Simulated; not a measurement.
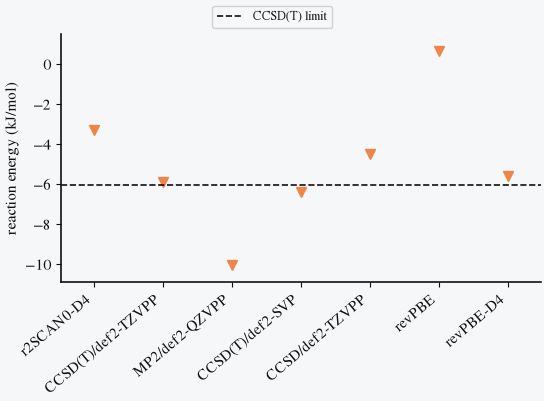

Electronic reaction energy of C₃H₅FO (FCC1CO1) + H₂O (O) → C₃H₆O₂ (OCC1CO1) + HF (F) (SMILES in brackets) at several levels (functionals in def2-TZVPP unless a basis is named), isolated molecules at PBE0-D4 triple-zeta geometries, minima by their frequencies, no zero-point or thermal terms. The line is frozen-core CCSD(T) at the basis limit (MP2 extrapolated from triple and quadruple zeta, plus CCSD(T) less MP2 in a smaller set). No dispersion term is added to revPBE. The distance of CCSD(T)/def2-TZVPP, MP2/def2-QZVPP, CCSD(T)/def2-SVP and CCSD/def2-TZVPP to the limit includes basis error.

Q: Which level comes closest to the line (CCSD(T) limit), and which misses most?

A: Closest CCSD(T)/def2-TZVPP (−5.9 kJ/mol), against −6.0 kJ/mol; farthest revPBE (0.6 kJ/mol).

Q: What range do the values span, the line included?

A: From −10.1 kJ/mol (MP2/def2-QZVPP) to 0.6 kJ/mol (revPBE).

Note: one conformer of each flexible molecule.
